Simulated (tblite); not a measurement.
**Molecular dynamics of C5H9BrO (part 1 of 3)**

C5H9BrO (5-bromopentan-2-one), computed with GFN2-xTB Langevin dynamics, gas phase (tblite 0.8.0).

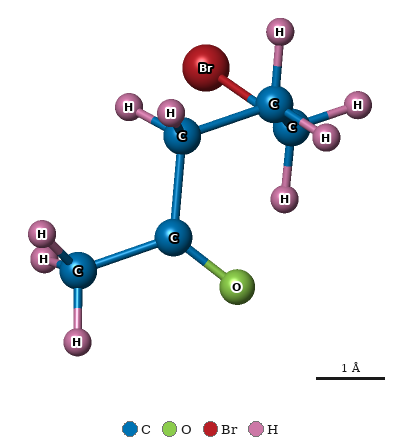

*The input geometry (ball-and-stick view, seen at a tilt).*

Bond lengths as drawn: Br–C 1.96 Å, C–C 1.51 to 1.53 Å, C–H 1.09 Å and C–O 1.21 Å.

## Input
```
{"job": {"kind": "md", "xc": "GFN2-xTB", "basis": "xTB", "temperature": 400, "steps": 2000, "every": 50}, "charge": 0, "multiplicity": 1}
C     -2.322567    -0.549699     0.256670
C     -1.067720     0.261080     0.442461
O     -0.808796     0.847078     1.463128
C     -0.151422     0.271505    -0.766173
C      1.252636     0.774384    -0.437657
C      1.992000    -0.149701     0.511882
Br     2.266217    -1.920650    -0.271100
H     -3.026710    -0.343702     1.058177
H     -2.778288    -0.338252    -0.706993
H     -2.061460    -1.606827     0.281111
H     -0.110096    -0.730810    -1.198136
H     -0.608701     0.927743    -1.511619
H      1.176276     1.749133     0.051274
H      1.823861     0.893126    -1.361018
H      1.431578    -0.305552     1.431714
H      2.985595     0.230088     0.744869
```

The first line tells a small driver script what to run in tblite; the rest is the geometry in Å.

Run on 1 CPU thread, shared host.

Launched with:
```bash
OMP_NUM_THREADS=1 python <driver script> task.json out
```

## Log
```
t/fs     T/K      E/eV
    0.0   325.3   -637.83413
   25.0   168.3   -637.39365
   50.0   230.6   -637.46072
   75.0   303.1   -637.35957
  100.0   392.8   -637.33429
  125.0   278.3   -637.26767
  150.0   287.6   -637.30119
  175.0   312.3   -637.23751
  200.0   301.1   -637.12866
  225.0   353.4   -637.14113
  250.0   375.8   -637.02545
  275.0   471.2   -637.12607
  300.0   551.1   -637.08258
  325.0   463.3   -636.95168
  350.0   493.0   -637.03073
  375.0   462.3   -637.04757
  400.0   326.2   -636.94526
  425.0   265.3   -636.69629
  450.0   311.3   -637.11662
  475.0   371.6   -637.13179
  500.0   413.2   -637.10241
  525.0   444.1   -637.07274
  550.0   418.7   -636.83442
  575.0   378.3   -637.13495
  600.0   403.0   -636.92889
  625.0   508.2   -637.15400
  650.0   502.9   -637.14138
  675.0   548.1   -637.15853
  700.0   455.3   -636.94894
  725.0   525.8   -637.01791
  750.0   514.5   -637.04588
  775.0   534.0   -636.95545
  800.0   621.0   -637.14664
  825.0   745.6   -637.06701
  850.0   411.4   -636.88216
  875.0   465.2   -637.04795
  900.0   406.6   -636.82951
  925.0   625.2   -637.06570
  950.0   461.9   -636.97747
  975.0   370.6   -637.06434
 1000.0   355.1   -637.21865
```

## Trajectory as extended XYZ (Å, eV, eV/Å), 41 frames, from step=0 to step=40
```
16
Properties=species:S:1:pos:R:3:forces:R:3 step=0 time_fs=0.0 energy=-637.83413 temperature=325.3
C    -2.3226   -0.5497    0.2567   -0.0012   0.0019  -0.0007
C    -1.0677    0.2611    0.4425    0.0016  -0.0002  -0.0014
O    -0.8088    0.8471    1.4631    0.0030   0.0000   0.0040
C    -0.1514    0.2715   -0.7662   -0.0001   0.0004  -0.0006
C     1.2526    0.7744   -0.4377   -0.0013   0.0002  -0.0015
C     1.9920   -0.1497    0.5119   -0.0017   0.0022   0.0001
Br    2.2662   -1.9206   -0.2711    0.0015   0.0019  -0.0004
H    -3.0267   -0.3437    1.0582   -0.0029   0.0000   0.0007
H    -2.7783   -0.3383   -0.7070   -0.0021  -0.0010  -0.0043
H    -2.0615   -1.6068    0.2811    0.0006  -0.0016   0.0022
H    -0.1101   -0.7308   -1.1981   -0.0021   0.0012   0.0013
H    -0.6087    0.9277   -1.5116    0.0006  -0.0025  -0.0016
H     1.1763    1.7491    0.0513    0.0035  -0.0028   0.0023
H     1.8239    0.8931   -1.3610    0.0007   0.0008   0.0004
H     1.4316   -0.3056    1.4317    0.0009   0.0000   0.0010
H     2.9856    0.2301    0.7449   -0.0010  -0.0003  -0.0015
16
Properties=species:S:1:pos:R:3:forces:R:3 step=1 time_fs=25.0 energy=-637.39365 temperature=168.3
C    -2.2705   -0.6409    0.2603   -1.2654  -0.1185  -1.7358
C    -1.1093    0.2657    0.4325    1.0629   0.4271   1.8090
O    -0.8247    0.9105    1.4513   -0.9107  -1.2526  -1.9320
C    -0.1981    0.2683   -0.7668   -0.7464   0.1622  -1.2232
C     1.2003    0.6922   -0.4105    0.4967   0.5796   0.0802
C     1.9631   -0.2368    0.5268   -1.1163   0.0171   0.8735
Br    2.2726   -1.9426   -0.2961   -0.0568  -0.5095  -0.2078
H    -3.0208   -0.5168    1.0445   -0.0069   0.1439  -0.3679
H    -2.7145   -0.5067   -0.8433    0.6892  -0.1445   2.4103
H    -1.9414   -1.6842    0.2911    0.1250   0.2004   0.0206
H    -0.1711   -0.6723   -1.3954   -0.3228   0.7905   0.9203
H    -0.6960    1.0700   -1.4042    0.7352  -0.7643   0.3176
H     1.1478    1.6957    0.0182    0.0711  -0.0649   0.3807
H     1.7540    0.8085   -1.3303    0.4183  -0.0959  -0.3958
H     1.4262   -0.4267    1.5042    0.3683   0.2297  -1.0606
H     2.9423    0.1366    0.7518    0.4587   0.3998   0.1110
16
Properties=species:S:1:pos:R:3:forces:R:3 step=2 time_fs=50.0 energy=-637.46072 temperature=230.6
C    -2.3369   -0.6872    0.3438   -1.0936   0.4176  -0.9709
C    -1.1886    0.2735    0.4754    0.8755  -2.2112  -1.3072
O    -0.9927    0.8728    1.4791    0.2317   1.1948   1.0914
C    -0.2038    0.2541   -0.7093    0.0091   0.4940  -0.3793
C     1.2013    0.7658   -0.3494   -0.2416   1.2296   0.1718
C     1.8167   -0.2234    0.5827    0.9579  -0.9072   1.5377
Br    2.2545   -1.9542   -0.3417   -0.2655   0.4545   0.2702
H    -2.9743   -0.5096    1.2017   -0.3926   0.0487  -0.0278
H    -2.8915   -0.5065   -0.6206    0.4423  -0.0767   0.9664
H    -2.1072   -1.7466    0.3515    0.5859   0.0606  -0.0624
H    -0.0206   -0.7332   -1.1771   -0.7714   0.3650   0.3209
H    -0.7023    0.9235   -1.4340    0.3815  -0.2831  -0.0492
H     1.1045    1.7451    0.2172    0.1763  -0.9128  -0.6362
H     1.8292    0.9273   -1.2592   -0.5149  -0.0914   0.6480
H     1.1220   -0.4668    1.4346    0.5814   0.0471  -0.8876
H     2.8091    0.0287    1.0580   -0.9619   0.1706  -0.6858
16
Properties=species:S:1:pos:R:3:forces:R:3 step=3 time_fs=75.0 energy=-637.35957 temperature=303.1
C    -2.4789   -0.6184    0.4101    1.5956  -2.3741   0.9935
C    -1.2529    0.2127    0.5030   -0.1692   0.6653   0.4781
O    -1.1196    0.9663    1.4357    0.5306   0.1757   0.1481
C    -0.2775    0.1820   -0.6651    0.6209   0.7883   1.2097
C     1.0964    0.7043   -0.2149    0.6026   0.7124  -1.4326
C     1.7612   -0.2988    0.6408    2.1166  -0.8481   0.0003
Br    2.2397   -1.9461   -0.3905   -0.0467   0.1579   0.0220
H    -3.1354   -0.5598    1.2492   -0.2457   0.4553   0.5439
H    -2.9424   -0.3996   -0.4667   -1.5949   0.7186  -2.4303
H    -2.1927   -1.6912    0.3204    0.0044   0.4532   0.0684
H    -0.0519   -0.7861   -0.9971   -0.4417  -1.5283  -0.7052
H    -0.7023    0.7758   -1.4483   -0.1709   0.3332  -0.5079
H     0.9704    1.6118    0.3485   -0.0380   0.5049   0.3058
H     1.7890    0.9283   -1.0862   -0.9425  -0.1292   0.6655
H     1.1526   -0.6709    1.4029   -1.1563  -0.4587   1.2046
H     2.7399   -0.0499    1.1165   -0.6648   0.3736  -0.5637
16
Properties=species:S:1:pos:R:3:forces:R:3 step=4 time_fs=100.0 energy=-637.33429 temperature=392.8
C    -2.5960   -0.5806    0.3987    0.0673   0.0825   0.2848
C    -1.3507    0.2546    0.4984   -1.4536   1.7859   2.3043
O    -1.1805    1.0291    1.4376   -0.2323  -0.9625  -0.8186
C    -0.3964    0.1754   -0.6115    1.8338   0.5569  -0.2942
C     1.0007    0.6237   -0.0339   -0.8932  -0.4698   0.7496
C     1.7592   -0.4622    0.7441    0.0168   0.4178  -1.6691
Br    2.2122   -1.9082   -0.4441    0.0054  -0.7966  -0.6846
H    -3.3288   -0.5342    1.2047    0.3395   0.6048   0.0689
H    -3.0844   -0.4109   -0.5335   -0.3340   0.1926  -0.6768
H    -2.2394   -1.5725    0.3995    0.3155  -1.4632  -0.1574
H    -0.3551   -0.8249   -1.0106    0.0288  -0.2751  -0.3805
H    -0.6974    0.9009   -1.4035    0.1826  -0.5521   0.4555
H     0.7412    1.4332    0.6545    0.2593   0.0237   0.1143
H     1.6340    1.0202   -0.7819    0.5989   0.2737  -0.9481
H     1.2444   -0.9154    1.5260   -1.2947  -0.4952   1.3116
H     2.7359   -0.2287    1.0999    0.5597   1.0768   0.3402
16
Properties=species:S:1:pos:R:3:forces:R:3 step=5 time_fs=125.0 energy=-637.26767 temperature=278.3
C    -2.6707   -0.5921    0.3698   -0.3627  -1.0330  -1.2753
C    -1.4477    0.3117    0.5479   -1.2202  -0.3938   1.4990
O    -1.3389    1.0292    1.5202   -0.3057  -0.0816  -0.3026
C    -0.3662    0.1483   -0.4260    0.1062   0.1237  -1.9818
C     0.9925    0.5747    0.0930   -0.6435  -0.1450   1.7246
C     1.7878   -0.5146    0.7874   -1.9043  -0.9988  -0.0934
Br    2.1804   -1.9427   -0.4917    0.0813  -0.2017  -0.2316
H    -3.4809   -0.2902    1.0347    0.1542   0.1251  -0.1678
H    -3.0928   -0.6603   -0.7321    1.0549   0.2543   2.0839
H    -2.3941   -1.6543    0.6830   -0.1640   1.3149  -0.5165
H    -0.4671   -0.8622   -0.8596    0.4686   0.4674  -0.0900
H    -0.5301    0.9324   -1.2121   -0.4293  -0.8593   0.1430
H     0.6820    1.3845    0.8038    0.9025  -0.4056  -0.2362
H     1.5774    0.9491   -0.6945    0.7875   0.7074  -0.9636
H     1.1819   -1.0355    1.5613    0.4434   0.5117  -0.2194
H     2.7342   -0.2290    1.1367    1.0311   0.6145   0.6276
16
Properties=species:S:1:pos:R:3:forces:R:3 step=6 time_fs=150.0 energy=-637.30119 temperature=287.6
C    -2.7013   -0.5840    0.3129    0.4753   0.6768  -1.9014
C    -1.4962    0.3104    0.7376   -0.8676  -1.4444  -1.6415
O    -1.5294    1.0578    1.6599    0.4901   0.4638   0.5014
C    -0.3558    0.0998   -0.2962   -0.7492  -0.4375   0.3349
C     1.0026    0.5662    0.1260    1.0785   0.1435   1.0041
C     1.7432   -0.6160    0.7657   -0.4258  -0.0461   0.5983
Br    2.1814   -1.9659   -0.5580    0.0250  -0.2029  -0.1650
H    -3.6771   -0.1997    0.6693    0.7729  -0.2204  -0.1757
H    -2.6434   -0.5380   -0.8613   -0.5698  -0.2057   2.0742
H    -2.5916   -1.6424    0.5806    0.0955   0.5148   0.1020
H    -0.3465   -0.9852   -0.4995   -0.0227   0.3582  -0.1320
H    -0.5855    0.6063   -1.2200   -0.6015   0.1513  -0.2532
H     0.8369    1.3009    0.9564    0.4699  -0.1293  -0.7988
H     1.6192    0.9785   -0.7255   -0.7035  -0.2155   0.9894
H     1.0822   -1.1195    1.5266    0.6835   0.4750  -0.6159
H     2.7018   -0.3489    1.2116   -0.1508   0.1184   0.0792
16
Properties=species:S:1:pos:R:3:forces:R:3 step=7 time_fs=175.0 energy=-637.23751 temperature=312.3
C    -2.7395   -0.4946    0.3087    0.0023   0.6029   2.4318
C    -1.5190    0.2803    0.7498   -1.0544   0.2244   0.7800
O    -1.5249    0.9904    1.7228    0.1943   0.0020   0.1577
C    -0.4045    0.1200   -0.1831    1.2021   0.2624  -0.1659
C     1.0168    0.5186    0.2326    0.7628  -1.3503  -2.8678
C     1.7837   -0.6738    0.8196    1.4274   1.2914  -0.8291
Br    2.1596   -1.9898   -0.6108   -0.0976   0.0786   0.4609
H    -3.6493   -0.0639    0.6992   -0.1688   0.1876   0.4374
H    -2.8595   -0.5693   -0.6936    0.0139  -0.1393  -3.1025
H    -2.6359   -1.4780    0.7038    0.0197  -0.8574   0.4223
H    -0.3359   -0.8731   -0.5605   -0.1930  -1.0088  -0.2655
H    -0.7166    0.7136   -1.0203   -0.0839   0.5758  -0.6746
H     1.0679    1.3103    0.9105   -0.0957   1.3024   0.8454
H     1.5217    0.7849   -0.8034   -0.5183  -0.1011   2.0926
H     1.2759   -1.1327    1.6223   -0.6272  -0.6833   0.6483
H     2.7887   -0.3249    1.1861   -0.7836  -0.3874  -0.3713
16
Properties=species:S:1:pos:R:3:forces:R:3 step=8 time_fs=200.0 energy=-637.12866 temperature=301.1
C    -2.8927   -0.4400    0.3338   -0.4703  -0.5809   2.2092
C    -1.6128    0.1650    0.8099    1.4428   1.3061  -0.5982
O    -1.5260    0.8862    1.7909    0.0656  -1.2790  -1.0943
C    -0.4398    0.0463   -0.2547    0.3070   2.0081   1.5671
C     1.0116    0.5389    0.3046   -1.1856  -3.5593  -1.5115
C     1.9044   -0.6519    0.7889   -0.7168   0.4206   0.0545
Br    2.1492   -2.0419   -0.6209    0.0242   0.5506   0.4764
H    -3.7195    0.1130    0.7589   -0.2184   0.1681   0.6781
H    -3.1132   -0.3980   -0.6761    0.4317  -0.2568  -2.0887
H    -2.9781   -1.4751    0.7214    0.1487   0.4439  -0.3495
H    -0.4256   -0.8706   -0.7943    0.2297  -0.9416   0.1833
H    -0.7880    0.7636   -1.0282    0.3341   0.0420   0.4337
H     0.8740    1.1880    1.1056   -0.2926   1.1275   1.1470
H     1.5660    0.9499   -0.5102    0.0689   0.6845  -0.5110
H     1.5029   -1.1767    1.6589   -0.2355   0.0039  -0.2284
H     2.8802   -0.2657    1.0895    0.0663  -0.1376  -0.3675
16
Properties=species:S:1:pos:R:3:forces:R:3 step=9 time_fs=225.0 energy=-637.14113 temperature=353.4
C    -2.8750   -0.4034    0.3811   -2.2579   0.2704  -1.8143
C    -1.6129    0.2318    0.8213    0.9051  -1.2189  -1.4181
O    -1.4124    0.7221    1.8887   -0.1461   0.5429   0.7787
C    -0.4987    0.0283   -0.2033   -0.8279  -0.3728  -2.0465
C     0.8538    0.4514    0.3147   -0.7109  -1.6747   1.6285
C     1.8168   -0.6578    0.7064   -0.1483  -0.4351   1.0248
Br    2.1251   -2.0839   -0.6022   -0.1687   0.2444   0.0164
H    -3.7178    0.0322    0.9068   -0.1199   0.1139   0.4364
H    -3.1902   -0.2066   -0.7521    1.2133  -0.6689   2.1004
H    -2.9198   -1.4809    0.6152    0.3542   0.4927  -0.3813
H    -0.5592   -1.0105   -0.6772    0.2918   0.8721   1.1310
H    -0.7394    0.6188   -1.1463    0.0420  -0.1310   1.1511
H     0.6649    0.9811    1.2692    0.2280   0.2315  -0.5543
H     1.3545    0.9984   -0.3993    0.9013   1.6447  -1.3701
H     1.5544   -1.1620    1.6619   -0.1374   0.1335  -0.6631
H     2.7663   -0.1764    0.8730    0.5817  -0.0448  -0.0197
16
Properties=species:S:1:pos:R:3:forces:R:3 step=10 time_fs=250.0 energy=-637.02545 temperature=375.8
C    -2.9865   -0.3245    0.4761   -0.0999  -0.5809  -2.9710
C    -1.6788    0.1278    0.8835    2.0468   1.5702   0.4717
O    -1.3417    0.6620    1.9187   -1.1611  -0.3637   0.5543
C    -0.6241    0.0254   -0.1645    0.8238  -2.2735  -1.0444
C     0.7402    0.4328    0.3270    1.2988   0.8905   1.0180
C     1.7039   -0.6812    0.7391   -1.3885  -0.5785   0.8392
Br    2.0491   -2.0642   -0.6502    0.0435   0.5850   0.2902
H    -3.7572    0.0145    1.0583   -1.8353   1.2170   1.3370
H    -3.1724   -0.0958   -0.6468    0.2416  -0.3753   1.8095
H    -2.9947   -1.3820    0.6021    0.0130  -1.0817  -0.1992
H    -0.5972   -1.0112   -0.6266    0.0962   0.4331   0.9149
H    -0.8870    0.5338   -1.0516   -0.4748   1.3194  -0.7508
H     0.6054    1.0242    1.3460    0.2132  -0.6930  -2.0583
H     1.3156    1.0253   -0.4272   -0.7776  -0.0399   0.5802
H     1.2455   -1.2642    1.5824    0.5160   0.3892  -0.6280
H     2.6085   -0.1933    1.0729    0.4441  -0.4180  -0.1634
16
Properties=species:S:1:pos:R:3:forces:R:3 step=11 time_fs=275.0 energy=-637.12607 temperature=471.2
C    -3.0681   -0.2998    0.6434   -0.1046  -0.0627   1.3221
C    -1.6254    0.0462    0.9916   -0.0075   1.3408   0.1285
O    -1.3635    0.5376    2.0723    0.3013  -0.7405  -0.8050
C    -0.5957    0.0407   -0.2067    0.3588  -2.0886   2.3403
C     0.8161    0.4327    0.2291    1.0883  -0.2408   0.8466
C     1.5694   -0.8359    0.7998   -1.0530   1.6586  -0.8212
Br    1.9546   -2.0158   -0.6751    0.0910  -0.3625  -0.0339
H    -3.8483    0.1520    1.3267    1.2280  -0.0699  -0.6219
H    -3.2461   -0.0327   -0.3572   -0.3874   0.3716  -1.1830
H    -3.2487   -1.3556    0.7420    0.2121  -0.5998  -0.0413
H    -0.5823   -0.9464   -0.7003   -0.0200   0.0162   0.4065
H    -0.9862    0.6502   -0.9204   -1.0265   2.1385  -1.8618
H     0.7174    1.1741    1.1175    0.3745  -0.8915  -1.6083
H     1.5326    0.7837   -0.6143   -1.6324   0.0130   1.2635
H     0.9474   -1.3336    1.5238    0.0251  -0.3023   0.2415
H     2.4997   -0.4789    1.1890    0.5524  -0.1802   0.4274
16
Properties=species:S:1:pos:R:3:forces:R:3 step=12 time_fs=300.0 energy=-637.08258 temperature=551.1
C    -3.1281   -0.2836    0.7912    1.2664  -1.0067   1.0453
C    -1.6225    0.1825    1.0421   -2.4872  -1.9168  -0.7376
O    -1.2520    0.3127    2.1593    0.6010   0.6449   1.6531
C    -0.6985    0.1823   -0.1209   -1.2854  -0.0053  -0.5351
C     0.7280    0.3505    0.2372    1.8295  -1.3999  -1.2256
C     1.4145   -0.9377    0.8065   -0.3017   2.4036  -0.9072
Br    1.8884   -1.9835   -0.6725    0.1174  -1.2985  -0.8030
H    -3.7682    0.0458    1.6373    0.5483  -0.1541  -0.6392
H    -3.5273    0.0241   -0.1466   -0.1378   0.3105  -0.5262
H    -3.1246   -1.4352    0.8046    0.1187   1.6310   0.0101
H    -0.8971   -0.6451   -0.8027    0.0443  -0.2981   0.1715
H    -0.9361    1.0605   -0.6887   -0.4782   0.7068  -0.5395
H     0.8358    1.1771    0.8859    0.3337   0.8197   0.6931
H     1.1959    0.5035   -0.7559    0.3164   0.6551   0.6322
H     0.6979   -1.3404    1.4411   -0.8727  -1.3989   1.1415
H     2.3412   -0.7221    1.2942    0.3874   0.3066   0.5668
```

Time and hardware: the tblite run behind this (16 atoms in its input) took 10 s of wall time on one thread of Intel Xeon 6975P-C, with a peak memory of 0.18 GiB. The machine was shared, so the time is rough.
